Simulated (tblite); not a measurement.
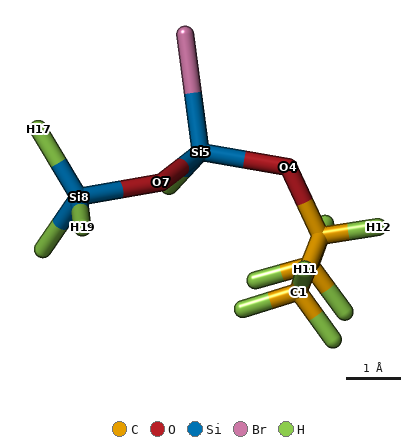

*The starting structure (stick view, seen at a tilt; atoms are numbered from 1 in the order of the input).*

## Geometry relaxation of C$_{3}$H$_{11}$BrO$_{2}$Si$_{2}$

The run: geometry relaxation of C$_{3}$H$_{11}$BrO$_{2}$Si$_{2}$. Method and program: GFN2-xTB geometry optimisation, gas phase (tblite 0.8.0).

### The input
```
{"job": {"xc": "GFN2-xTB", "basis": "xTB", "kind": "relax"}, "charge": 0, "multiplicity": 1}
C     -1.198800    -1.266500    -0.761800
C     -1.739300     0.081700    -0.258600
C     -2.173100     0.000700     1.214500
O     -0.866300     1.184900    -0.524800
Si     0.666000     1.333900     0.105500
Br     1.325900     3.414700    -0.242400
O      1.704400     0.305600    -0.663100
Si     3.251700    -0.251500    -0.469700
H     -0.356500    -1.624400    -0.163900
H     -1.993500    -2.030000    -0.714000
H     -0.866900    -1.175900    -1.798600
H     -2.639800     0.292700    -0.833900
H     -2.537000     0.984300     1.566900
H     -2.991200    -0.719600     1.329500
H     -1.367700    -0.292500     1.873700
H      0.655200     1.060700     1.565300
H      4.203400     0.877500    -0.511200
H      3.356800    -0.953900     0.832600
H      3.557000    -1.213200    -1.553400
```

The first line tells a small driver script what to run in tblite; the rest is the geometry in Å.

Hardware: 1 CPU thread, shared host.

Command:
```bash
OMP_NUM_THREADS=1 python <driver script> task.json out
```

### Log
```
step      E/eV     max force
  0    -759.95470    1.589
  1    -760.03983    0.911
  2    -760.11551    0.911
  3    -760.14998    0.482
  4    -760.17424    0.428
  5    -760.18700    0.401
  6    -760.21480    0.422
  7    -760.22949    0.332
  8    -760.23891    0.175
  9    -760.24470    0.234
 10    -760.25034    0.269
 11    -760.25507    0.205
 12    -760.25903    0.119
 13    -760.26213    0.139
 14    -760.26488    0.195
 15    -760.26725    0.163
 16    -760.26893    0.089
 17    -760.27017    0.071
 18    -760.27126    0.110
 19    -760.27233    0.124
 20    -760.27341    0.086
 21    -760.27461    0.081
 22    -760.27611    0.106
 23    -760.27789    0.121
 24    -760.27958    0.099
 25    -760.28106    0.100
 26    -760.28258    0.094
 27    -760.28427    0.124
 28    -760.28612    0.128
 29    -760.28802    0.105
 30    -760.28986    0.115
 31    -760.29156    0.111
 32    -760.29293    0.120
 33    -760.29386    0.081
 34    -760.29463    0.067
 35    -760.29552    0.082
 36    -760.29653    0.120
 37    -760.29754    0.112
 38    -760.29838    0.058
 39    -760.29907    0.065
 40    -760.29978    0.084
 41    -760.30059    0.103
 42    -760.30122    0.073
 43    -760.30154    0.032
 44    -760.30154    0.032
 45    -760.30165    0.032
 46    -760.30221    0.038
 47    -760.30238    0.035
 48    -760.30278    0.039
 49    -760.30296    0.037
 50    -760.30317    0.035
 51    -760.30341    0.041
 52    -760.30376    0.041
 53    -760.30409    0.037
 54    -760.30436    0.035
 55    -760.30459    0.038
 56    -760.30486    0.046
 57    -760.30517    0.043
 58    -760.30545    0.041
 59    -760.30568    0.033
 60    -760.30587    0.029
 61    -760.30605    0.033
 62    -760.30621    0.041
 63    -760.30634    0.039
 64    -760.30647    0.026
 65    -760.30659    0.021
 66    -760.30668    0.020
 67    -760.30674    0.017
 68    -760.30678    0.018
 69    -760.30683    0.017
 70    -760.30689    0.018
 71    -760.30695    0.016
 72    -760.30700    0.018
 73    -760.30707    0.022
 74    -760.30717    0.026
 75    -760.30729    0.024
 76    -760.30739    0.024
 77    -760.30747    0.025
 78    -760.30755    0.024
 79    -760.30767    0.032
 80    -760.30785    0.038
 81    -760.30803    0.032
 82    -760.30817    0.024
 83    -760.30828    0.024
 84    -760.30839    0.029
 85    -760.30852    0.030
 86    -760.30869    0.028
 87    -760.30887    0.031
 88    -760.30905    0.028
 89    -760.30921    0.024
 90    -760.30935    0.025
 91    -760.30951    0.033
 92    -760.30969    0.040
 93    -760.30988    0.033
 94    -760.31004    0.028
 95    -760.31016    0.035
 96    -760.31024    0.034
 97    -760.31038    0.029
 98    -760.31050    0.022
 99    -760.31059    0.016
100    -760.31062    0.017
101    -760.31069    0.021
102    -760.31077    0.024
103    -760.31086    0.023
104    -760.31094    0.020
105    -760.31102    0.021
106    -760.31110    0.019
107    -760.31118    0.028
108    -760.31128    0.032
109    -760.31138    0.026
110    -760.31149    0.026
111    -760.31162    0.029
112    -760.31175    0.033
113    -760.31188    0.037
114    -760.31199    0.034
115    -760.31211    0.038
116    -760.31226    0.031
117    -760.31257    0.028
118    -760.31270    0.026
119    -760.31295    0.028
120    -760.31311    0.028
121    -760.31327    0.028
122    -760.31341    0.026
123    -760.31353    0.020
124    -760.31362    0.021
125    -760.31373    0.020
126    -760.31386    0.029
127    -760.31397    0.023
128    -760.31403    0.020
129    -760.31408    0.016
130    -760.31412    0.020
131    -760.31416    0.021
132    -760.31420    0.015
133    -760.31424    0.012
134    -760.31428    0.014
135    -760.31431    0.014
136    -760.31435    0.014
137    -760.31439    0.014
138    -760.31445    0.022
139    -760.31453    0.029
140    -760.31464    0.027
141    -760.31477    0.026
142    -760.31488    0.024
143    -760.31501    0.032
144    -760.31514    0.039
145    -760.31527    0.032
146    -760.31538    0.020
147    -760.31545    0.016
148    -760.31549    0.018
149    -760.31551    0.015
150    -760.31553    0.009
151    -760.31554    0.010
152    -760.31556    0.017
153    -760.31558    0.016
154    -760.31560    0.012
155    -760.31562    0.008
156    -760.31563    0.009
157    -760.31564    0.011
158    -760.31565    0.012
159    -760.31566    0.009
160    -760.31567    0.008
161    -760.31568    0.008
162    -760.31569    0.008
163    -760.31569    0.007
164    -760.31570    0.004
165    -760.31570    0.004
166    -760.31571    0.006
167    -760.31571    0.007
168    -760.31572    0.006
169    -760.31572    0.007
170    -760.31573    0.006
171    -760.31574    0.007
172    -760.31574    0.008
173    -760.31575    0.007
174    -760.31576    0.009
175    -760.31578    0.010
176    -760.31579    0.012
177    -760.31579    0.009
178    -760.31580    0.004
```

### Trajectory as extended XYZ (Å, eV, eV/Å), 12 frames, from step=0 to step=178
```
19
Properties=species:S:1:pos:R:3:forces:R:3 step=0 energy=-759.95470
C    -1.1988   -1.2665   -0.7618   -0.0370  -0.0790   0.0910
C    -1.7393    0.0817   -0.2586    0.0250  -0.1330   0.1210
C    -2.1731    0.0007    1.2145   -0.2870   0.4940   0.0340
O    -0.8663    1.1849   -0.5248    1.2150  -0.5170   0.8840
Si    0.6660    1.3339    0.1055   -0.8340  -0.7530  -0.4590
Br    1.3259    3.4147   -0.2424   -0.2770  -0.5970   0.0070
O     1.7044    0.3056   -0.6631    0.1210   0.4660   0.6870
Si    3.2517   -0.2515   -0.4697    0.1890  -0.0970  -0.0620
H    -0.3565   -1.6244   -0.1639   -0.1020   0.1990  -0.0380
H    -1.9935   -2.0300   -0.7140    0.2930   0.4220  -0.0150
H    -0.8669   -1.1759   -1.7986   -0.0600   0.0340   0.1740
H    -2.6398    0.2927   -0.8339   -0.1280   0.2710  -0.2490
H    -2.5370    0.9843    1.5669    0.1630  -0.4280  -0.2980
H    -2.9912   -0.7196    1.3295    0.2420   0.1820  -0.1550
H    -1.3677   -0.2925    1.8737    0.2280  -0.1330  -0.0330
H     0.6552    1.0607    1.5653    0.2000   0.2270  -0.6500
H     4.2034    0.8775   -0.5112   -0.3490  -0.1380   0.0300
H     3.3568   -0.9539    0.8326   -0.1910   0.2420  -0.2510
H     3.5570   -1.2132   -1.5534   -0.4110   0.3360   0.1840
19
Properties=species:S:1:pos:R:3:forces:R:3 step=16 energy=-760.26893
C    -1.2090   -1.2606   -0.7622   -0.0150   0.0250   0.0330
C    -1.7503    0.0771   -0.2724    0.0330   0.0270   0.0010
C    -2.1798    0.0089    1.1892   -0.0100  -0.0280  -0.0450
O    -0.7889    1.0902   -0.4415   -0.0130   0.0260   0.0150
Si    0.6791    1.2424    0.1696   -0.0470  -0.0320   0.0310
Br    1.1665    3.3018   -0.3483   -0.0010   0.0160  -0.0150
O     1.7468    0.2813   -0.5558   -0.0010   0.0270   0.0430
Si    3.2839   -0.2480   -0.4497    0.0040  -0.0170  -0.0110
H    -0.3704   -1.5593   -0.1350    0.0040  -0.0250  -0.0500
H    -1.9800   -2.0254   -0.7116   -0.0050   0.0300  -0.0070
H    -0.8626   -1.1710   -1.7905   -0.0080   0.0030   0.0620
H    -2.6008    0.3902   -0.8939    0.0250  -0.0230   0.0150
H    -2.5123    0.9884    1.5307    0.0320  -0.0630  -0.0310
H    -2.9914   -0.7037    1.3047   -0.0250   0.0120   0.0080
H    -1.3385   -0.3118    1.8012   -0.0590   0.0080   0.0120
H     0.7995    1.0707    1.6070    0.0070   0.0640  -0.0360
H     4.1729    0.9046   -0.4952    0.0110   0.0370  -0.0120
H     3.3618   -0.9277    0.8406    0.0610  -0.0510   0.0410
H     3.3639   -1.1388   -1.5945    0.0070  -0.0360  -0.0540
19
Properties=species:S:1:pos:R:3:forces:R:3 step=32 energy=-760.29293
C    -1.2057   -1.2624   -0.7626    0.0120  -0.0090  -0.0160
C    -1.7357    0.0715   -0.2586    0.0010   0.0270  -0.0120
C    -2.2281   -0.0164    1.1795   -0.0240   0.0190   0.0100
O    -0.7626    1.0756   -0.3832   -0.0080   0.0320   0.0080
Si    0.6953    1.2807    0.2332   -0.0650  -0.0910   0.0440
Br    1.1280    3.2962   -0.4708    0.0770   0.0430  -0.0500
O     1.7743    0.2508   -0.3719    0.0170   0.0270   0.0410
Si    3.3165   -0.2686   -0.4551    0.0150  -0.0100  -0.0220
H    -0.3682   -1.5850   -0.1478   -0.0120  -0.0270   0.0130
H    -1.9908   -2.0132   -0.7343    0.0130  -0.0070   0.0340
H    -0.8597   -1.1569   -1.7873    0.0310   0.0010  -0.0240
H    -2.5594    0.4034   -0.9037   -0.0370   0.0140  -0.0140
H    -2.5288    0.9687    1.5289    0.0150   0.0120  -0.0010
H    -3.0847   -0.6817    1.2379    0.0140  -0.0340   0.0150
H    -1.4368   -0.3890    1.8263   -0.0050  -0.0220  -0.0040
H     0.8125    1.2664    1.6783   -0.0290  -0.0100   0.0040
H     4.1695    0.9114   -0.5515    0.0040  -0.0240  -0.0080
H     3.5593   -1.0241    0.7748   -0.0140   0.0340  -0.0010
H     3.2950   -1.1183   -1.6395   -0.0030   0.0250  -0.0160
19
Properties=species:S:1:pos:R:3:forces:R:3 step=48 energy=-760.30278
C    -1.1987   -1.2596   -0.7612    0.0010  -0.0040   0.0000
C    -1.7360    0.0738   -0.2589    0.0130   0.0120   0.0000
C    -2.2488   -0.0289    1.1724    0.0100  -0.0070   0.0090
O    -0.7590    1.0764   -0.3673    0.0120   0.0110  -0.0010
Si    0.6871    1.2913    0.2734    0.0220   0.0120   0.0080
Br    1.1977    3.2482   -0.5522    0.0100  -0.0120   0.0070
O     1.7907    0.2354   -0.2325   -0.0020  -0.0040   0.0140
Si    3.3242   -0.2665   -0.4627   -0.0140   0.0000  -0.0020
H    -0.3730   -1.5903   -0.1344    0.0060   0.0190   0.0080
H    -1.9835   -2.0104   -0.7392   -0.0110  -0.0050  -0.0110
H    -0.8366   -1.1531   -1.7810    0.0060  -0.0060  -0.0010
H    -2.5506    0.4141   -0.9131   -0.0120  -0.0220   0.0070
H    -2.5326    0.9547    1.5398   -0.0140   0.0010  -0.0190
H    -3.1140   -0.6848    1.2087   -0.0130   0.0090   0.0010
H    -1.4765   -0.4322    1.8235    0.0380  -0.0020  -0.0090
H     0.7528    1.3525    1.7203   -0.0160  -0.0050  -0.0090
H     4.1817    0.9065   -0.6011   -0.0300  -0.0050   0.0080
H     3.6378   -1.0471    0.7336    0.0040   0.0080  -0.0080
H     3.2275   -1.0708   -1.6756   -0.0110   0.0000  -0.0040
19
Properties=species:S:1:pos:R:3:forces:R:3 step=64 energy=-760.30647
C    -1.1842   -1.2564   -0.7623    0.0140  -0.0120  -0.0040
C    -1.7301    0.0770   -0.2706    0.0030  -0.0020  -0.0020
C    -2.2256   -0.0222    1.1662   -0.0060   0.0040   0.0070
O    -0.7634    1.0893   -0.3897    0.0110  -0.0100   0.0030
Si    0.6716    1.2880    0.2833    0.0110   0.0110   0.0080
Br    1.2450    3.2289   -0.5354   -0.0050  -0.0060  -0.0020
O     1.7589    0.2008   -0.1876   -0.0080  -0.0090   0.0120
Si    3.2933   -0.2728   -0.4638    0.0000   0.0080   0.0060
H    -0.3653   -1.5794   -0.1236    0.0170  -0.0010   0.0140
H    -1.9671   -2.0095   -0.7452   -0.0080   0.0000  -0.0060
H    -0.8081   -1.1577   -1.7774   -0.0050   0.0130  -0.0170
H    -2.5534    0.4021   -0.9208   -0.0120  -0.0030   0.0010
H    -2.5202    0.9609    1.5250   -0.0120   0.0110   0.0080
H    -3.0805   -0.6900    1.2216   -0.0090  -0.0020  -0.0040
H    -1.4356   -0.4065    1.8081    0.0060   0.0020  -0.0010
H     0.7073    1.3525    1.7309   -0.0080   0.0040  -0.0050
H     4.1130    0.9246   -0.6013    0.0160   0.0120  -0.0160
H     3.6515   -1.0542    0.7170    0.0020  -0.0170   0.0140
H     3.1830   -1.0661   -1.6819   -0.0070  -0.0030  -0.0150
19
Properties=species:S:1:pos:R:3:forces:R:3 step=80 energy=-760.30785
C    -1.1715   -1.2555   -0.7675   -0.0110   0.0180   0.0060
C    -1.7253    0.0739   -0.2704   -0.0050  -0.0010   0.0070
C    -2.2250   -0.0206    1.1667   -0.0050   0.0000  -0.0210
O    -0.7590    1.0871   -0.3919    0.0040  -0.0160   0.0150
Si    0.6670    1.2906    0.3002    0.0000   0.0140  -0.0060
Br    1.2598    3.2116   -0.5508   -0.0020  -0.0040   0.0010
O     1.7621    0.1901   -0.1186   -0.0040   0.0010  -0.0020
Si    3.2848   -0.2785   -0.4629   -0.0090  -0.0180  -0.0050
H    -0.3487   -1.5756   -0.1307   -0.0150   0.0020  -0.0150
H    -1.9502   -2.0140   -0.7577    0.0130   0.0100   0.0070
H    -0.7997   -1.1417   -1.7835    0.0050  -0.0150   0.0150
H    -2.5508    0.3959   -0.9207    0.0130  -0.0050   0.0050
H    -2.5357    0.9631    1.5137    0.0110  -0.0230   0.0040
H    -3.0738   -0.6974    1.2216    0.0180   0.0040   0.0020
H    -1.4335   -0.3893    1.8174   -0.0230   0.0080  -0.0290
H     0.6741    1.3790    1.7459    0.0030   0.0130   0.0120
H     4.1005    0.9178   -0.6273    0.0150   0.0230  -0.0020
H     3.6771   -1.0721    0.6994    0.0020  -0.0080  -0.0050
H     3.1381   -1.0551   -1.6900   -0.0110  -0.0030   0.0090
19
Properties=species:S:1:pos:R:3:forces:R:3 step=97 energy=-760.31038
C    -1.1493   -1.2527   -0.7715    0.0040   0.0000  -0.0020
C    -1.7069    0.0760   -0.2785   -0.0130  -0.0170   0.0090
C    -2.2265   -0.0325    1.1494    0.0030   0.0030   0.0030
O    -0.7351    1.0855   -0.3793   -0.0140  -0.0140   0.0000
Si    0.6688    1.3167    0.3486   -0.0120   0.0110  -0.0140
Br    1.2898    3.1874   -0.5887    0.0090   0.0160  -0.0070
O     1.7805    0.1949    0.0443   -0.0030  -0.0030  -0.0050
Si    3.2515   -0.2898   -0.4640    0.0080  -0.0240  -0.0130
H    -0.3280   -1.5670   -0.1309    0.0070  -0.0100  -0.0080
H    -1.9249   -2.0138   -0.7592    0.0020   0.0080   0.0030
H    -0.7765   -1.1440   -1.7872    0.0160  -0.0080  -0.0020
H    -2.5213    0.4017   -0.9403    0.0050   0.0100   0.0050
H    -2.5656    0.9403    1.4983    0.0080  -0.0020   0.0000
H    -3.0570   -0.7323    1.1939    0.0130   0.0130  -0.0110
H    -1.4323   -0.3833    1.8056   -0.0100  -0.0020   0.0050
H     0.6357    1.4821    1.7857   -0.0070   0.0000   0.0280
H     4.0663    0.9000   -0.6800    0.0060   0.0030  -0.0040
H     3.7300   -1.1208    0.6378   -0.0160   0.0060  -0.0040
H     2.9911   -1.0390   -1.6915   -0.0070   0.0100   0.0150
19
Properties=species:S:1:pos:R:3:forces:R:3 step=113 energy=-760.31188
C    -1.1143   -1.2564   -0.7729    0.0000  -0.0070  -0.0010
C    -1.6814    0.0692   -0.2822    0.0020   0.0000  -0.0030
C    -2.2144   -0.0419    1.1401   -0.0050  -0.0050  -0.0060
O    -0.7166    1.0855   -0.3756   -0.0080   0.0240  -0.0270
Si    0.6653    1.3506    0.3816   -0.0020  -0.0060  -0.0040
Br    1.3184    3.1878   -0.6000   -0.0160   0.0150  -0.0010
O     1.7897    0.2244    0.1492    0.0060   0.0020   0.0030
Si    3.2042   -0.2986   -0.4695   -0.0020  -0.0150   0.0050
H    -0.2995   -1.5766   -0.1271    0.0070   0.0110   0.0030
H    -1.8925   -2.0144   -0.7689    0.0030  -0.0180  -0.0050
H    -0.7330   -1.1459   -1.7853    0.0120  -0.0030   0.0030
H    -2.4906    0.3894   -0.9534   -0.0040   0.0100   0.0200
H    -2.5533    0.9317    1.4876    0.0050  -0.0100   0.0040
H    -3.0478   -0.7380    1.1690   -0.0140   0.0040   0.0080
H    -1.4321   -0.4008    1.8064    0.0020   0.0110  -0.0140
H     0.5881    1.5559    1.8119    0.0090  -0.0010   0.0140
H     4.0410    0.8674   -0.7284    0.0020  -0.0030  -0.0030
H     3.7105   -1.1558    0.5973    0.0040  -0.0090  -0.0010
H     2.8485   -1.0242   -1.6874    0.0000   0.0020   0.0040
19
Properties=species:S:1:pos:R:3:forces:R:3 step=129 energy=-760.31408
C    -1.0579   -1.2570   -0.7718    0.0020   0.0050   0.0000
C    -1.6535    0.0607   -0.2923   -0.0010   0.0040   0.0050
C    -2.1926   -0.0521    1.1273   -0.0040   0.0030   0.0040
O    -0.7039    1.0922   -0.3837    0.0010   0.0070  -0.0100
Si    0.6510    1.3951    0.4091    0.0030   0.0030  -0.0010
Br    1.2856    3.2281   -0.5927    0.0010   0.0050  -0.0020
O     1.8071    0.2882    0.2452   -0.0030   0.0040   0.0010
Si    3.1371   -0.3225   -0.4715   -0.0040  -0.0110  -0.0010
H    -0.2541   -1.5634   -0.1055    0.0010  -0.0060  -0.0030
H    -1.8236   -2.0279   -0.7895    0.0070   0.0000   0.0090
H    -0.6516   -1.1398   -1.7737    0.0010   0.0030  -0.0040
H    -2.4645    0.3673   -0.9673    0.0050  -0.0010  -0.0010
H    -2.5042    0.9272    1.4831   -0.0160   0.0020   0.0010
H    -3.0460   -0.7238    1.1498    0.0020  -0.0090   0.0060
H    -1.4206   -0.4356    1.7916    0.0030   0.0000  -0.0050
H     0.5391    1.6212    1.8338    0.0000  -0.0050   0.0070
H     4.0235    0.7915   -0.7857    0.0060   0.0030   0.0020
H     3.6502   -1.2224    0.5560   -0.0040   0.0020  -0.0010
H     2.6692   -1.0177   -1.6696    0.0000  -0.0080  -0.0050
19
Properties=species:S:1:pos:R:3:forces:R:3 step=145 energy=-760.31527
C    -1.0278   -1.2449   -0.7678    0.0070  -0.0080   0.0040
C    -1.6444    0.0650   -0.2934    0.0030   0.0010  -0.0190
C    -2.1885   -0.0563    1.1235    0.0100   0.0020  -0.0080
O    -0.7107    1.1113   -0.3825    0.0100   0.0030   0.0050
Si    0.6430    1.4170    0.4131    0.0150  -0.0200   0.0100
Br    1.2742    3.2582   -0.5738   -0.0020   0.0060  -0.0040
O     1.8042    0.3156    0.2448    0.0020  -0.0110  -0.0090
Si    3.1075   -0.3438   -0.4785   -0.0030   0.0220   0.0230
H    -0.2154   -1.5328   -0.1044    0.0110  -0.0070   0.0060
H    -1.7798   -2.0293   -0.7728    0.0020  -0.0020  -0.0020
H    -0.6291   -1.1309   -1.7733   -0.0060   0.0130   0.0040
H    -2.4555    0.3562   -0.9738   -0.0190   0.0110  -0.0070
H    -2.5389    0.9124    1.4722   -0.0160  -0.0030  -0.0060
H    -3.0145   -0.7619    1.1447    0.0040   0.0060   0.0140
H    -1.4043   -0.4048    1.7923   -0.0040  -0.0130   0.0110
H     0.5279    1.6254    1.8409    0.0040   0.0050  -0.0090
H     4.0253    0.7428   -0.7997   -0.0010  -0.0040  -0.0050
H     3.6005   -1.2541    0.5498   -0.0070   0.0000   0.0040
H     2.6168   -1.0360   -1.6688   -0.0100  -0.0010  -0.0110
19
Properties=species:S:1:pos:R:3:forces:R:3 step=161 energy=-760.31568
C    -1.0083   -1.2409   -0.7672   -0.0020   0.0010   0.0020
C    -1.6359    0.0645   -0.2938    0.0010   0.0000  -0.0010
C    -2.1875   -0.0611    1.1202    0.0020   0.0000  -0.0010
O    -0.7066    1.1157   -0.3762   -0.0050   0.0030   0.0030
Si    0.6443    1.4280    0.4215   -0.0020  -0.0030   0.0010
Br    1.2723    3.2651   -0.5759    0.0010   0.0010  -0.0030
O     1.8070    0.3270    0.2648    0.0010  -0.0010  -0.0010
Si    3.0867   -0.3527   -0.4799    0.0010   0.0070   0.0040
H    -0.1932   -1.5226   -0.1037   -0.0020   0.0010  -0.0030
H    -1.7533   -2.0320   -0.7732    0.0010   0.0010  -0.0020
H    -0.6117   -1.1210   -1.7729    0.0030   0.0000   0.0070
H    -2.4461    0.3533   -0.9776    0.0010   0.0000   0.0010
H    -2.5576    0.9026    1.4628   -0.0010  -0.0010  -0.0030
H    -3.0024   -0.7794    1.1398    0.0010   0.0010   0.0010
H    -1.4036   -0.3957    1.7968    0.0000  -0.0030   0.0000
H     0.5273    1.6464    1.8472    0.0010   0.0010  -0.0010
H     4.0189    0.7166   -0.8171   -0.0010  -0.0010   0.0010
H     3.5744   -1.2724    0.5424   -0.0010  -0.0030  -0.0020
H     2.5656   -1.0321   -1.6655    0.0000  -0.0040  -0.0020
19
Properties=species:S:1:pos:R:3:forces:R:3 step=178 energy=-760.31580
C    -1.0022   -1.2361   -0.7653    0.0010   0.0000   0.0010
C    -1.6363    0.0658   -0.2911   -0.0020  -0.0020   0.0000
C    -2.1898   -0.0647    1.1218    0.0000   0.0000  -0.0020
O    -0.7119    1.1215   -0.3701   -0.0030  -0.0010   0.0000
Si    0.6442    1.4309    0.4196   -0.0010  -0.0020  -0.0010
Br    1.2740    3.2624   -0.5869    0.0020   0.0010  -0.0020
O     1.8011    0.3241    0.2604    0.0020   0.0010   0.0000
Si    3.0825   -0.3556   -0.4810    0.0020  -0.0020   0.0020
H    -0.1929   -1.5199   -0.0958    0.0000  -0.0030   0.0010
H    -1.7457   -2.0284   -0.7831    0.0010   0.0030   0.0000
H    -0.5954   -1.1102   -1.7661   -0.0010   0.0020   0.0010
H    -2.4462    0.3520   -0.9761   -0.0020   0.0010   0.0010
H    -2.5657    0.8966    1.4649    0.0020  -0.0010  -0.0010
H    -3.0015   -0.7867    1.1388    0.0030   0.0000   0.0000
H    -1.4056   -0.3968    1.7994   -0.0020   0.0010  -0.0020
H     0.5348    1.6549    1.8449   -0.0010   0.0000   0.0030
H     4.0159    0.7141   -0.8135    0.0000  -0.0030   0.0000
H     3.5663   -1.2794    0.5397    0.0000   0.0030   0.0000
H     2.5645   -1.0353   -1.6680    0.0000   0.0020  -0.0030
```

### Key numbers

- outcome: converged
- total energy: −760.3158 eV
- wall time: 1.4 s
- peak memory: 0.19 GiB

Hardware used: one thread of Arm Neoverse V2. The machine was shared with other jobs.
